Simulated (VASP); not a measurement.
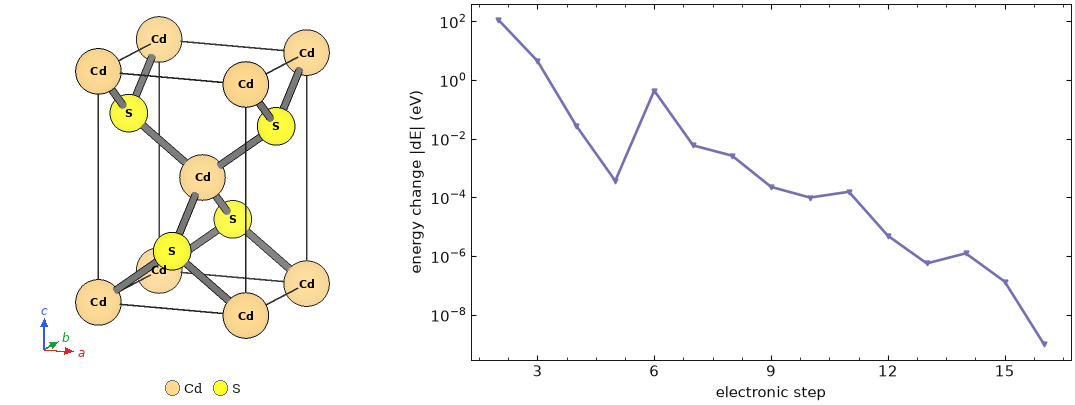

Beside the plot: the structure in its conventional cell.

The plot shows the electronic steps of a calculation: energy change |dE|.

CdS (2 atoms in the cell), run with VASP.

INCAR
```
ENCUT = 520.000000
SIGMA = 0.020000
EDIFF = 1.00e-07
PREC = Accurate
IBRION = -1
ISIF = 2
ISMEAR = -1
NBANDS = 16
NSW = 0
LASPH = .TRUE.
LCHARG = .FALSE.
LWAVE = .FALSE.
LREAL = .FALSE.
LDAU = .TRUE.
LDAUTYPE = 2
LDAUL = 2 -1
LDAUU = 4.0 0
LDAUJ = 0 0
LMAXMIX = 4
GGA = AM
NELM = 72
```

KPOINTS
```
KPOINTS created by Atomic Simulation Environment
0
Gamma
8 8 8
0 0 0
```

POSCAR
```
Cd S
 1.0000000000000000
     0.0000000000000000    2.8804305461999999    3.0234619263000000
     2.8804305461999999    0.0000000000000000    3.0234619263000000
     2.8804305461999999    2.8804305461999999    0.0000000000000000
 Cd  S
   1   1
Cartesian
  0.0000000000000000  0.0000000000000000  0.0000000000000000
  1.4402152731000000  1.4402152731000000  1.5117309631500000
```

Was self-consistency reached?

Converged, in 16 steps. The energy change falls unevenly and jumps up by a factor of two or more twice on the way down, most sharply at step 6 (by about 3 orders of magnitude). The jump at step 6 comes where the charge density, held fixed for the first 5 steps, starts to be updated.

The VASP run behind this (2 atoms in its input) took 36 s of wall time on one MPI rank of Intel Xeon Platinum 8488C. Launch command: `mpirun -np 1 vasp_std`. The host was shared with other jobs, which can slow a run.
